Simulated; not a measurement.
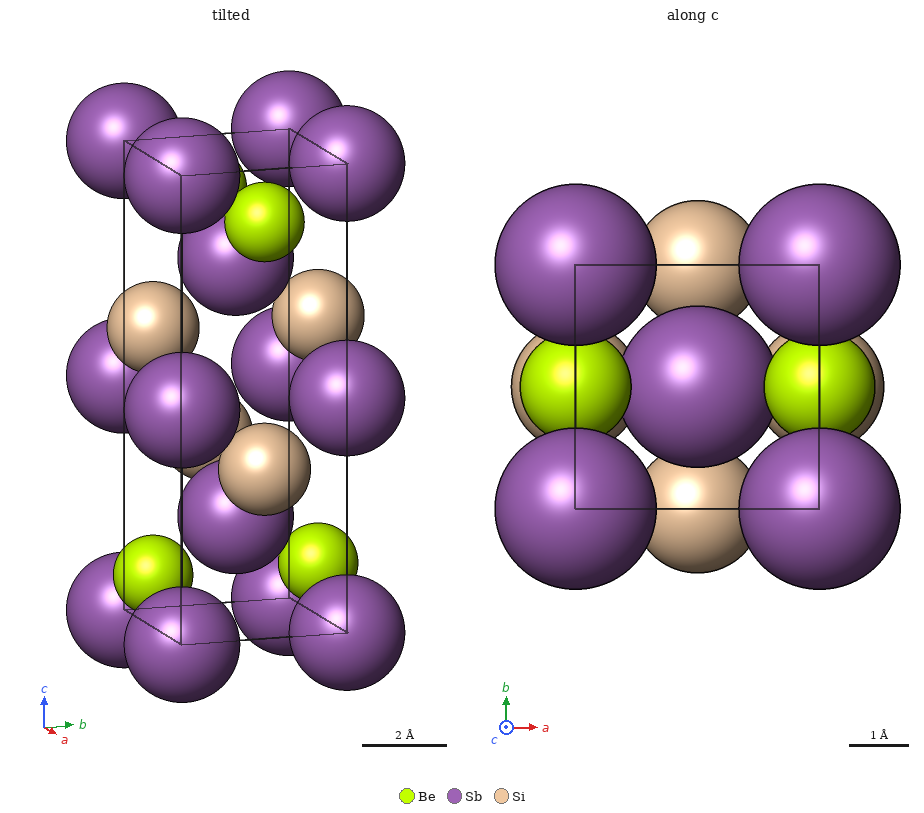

View slightly off an axis and along the c axis, drawn as a space-filling model. The parallelepiped is the conventional unit cell.

BeSiSb$_{2}$, space group P-4m2 (No. 115), a = 4.168 Å, b = 4.168 Å, c = 11.438 Å, α = 90.00°, β = 90.00°, γ = 90.00°. It derives from a structure type filled with these elements by a generator (whether the compound takes this form wasn't checked). Earlier steps of the study may have refined or changed the cell and positions. It went into a calculation with the program.

This one geometry was computed with an electronic-structure code (DFT, plane waves, PAW) at three levels of theory: PBE with spin-orbit coupling, r2SCAN and PBE. It was relaxed beforehand with r2SCAN.

How does the band gap change with the level of theory?

Answer. All levels give a metal.

Collect the results in a table.

Answer.
| level | cutoff (eV) | k-mesh of the run's cell | gap (eV) | pressure (GPa) |
| --- | --- | --- | --- | --- |
| PBE with spin-orbit coupling | 420 | 6×6×2 | metal | 1.1 |
| r2SCAN | 500 | 6×6×2 | metal | 0.0 |
| PBE | 420 | 6×6×2 | metal | 1.1 |

Gaps are taken on the k-mesh, the band path or extra points of each run.

Time and hardware: 3 timed runs behind this (inputs of 8 atoms) took 4.1 to 20 s of wall time each, on 2 threads of AMD EPYC 7R13 (Zen 3), plus one NVIDIA H100 GPU for one of the runs. For example: r2SCAN single point, 14 s on 2 threads; PBE band structure, 20 s on 2 threads. Each time covers all that its run computed. The hosts were shared with other jobs. The program was a development build.
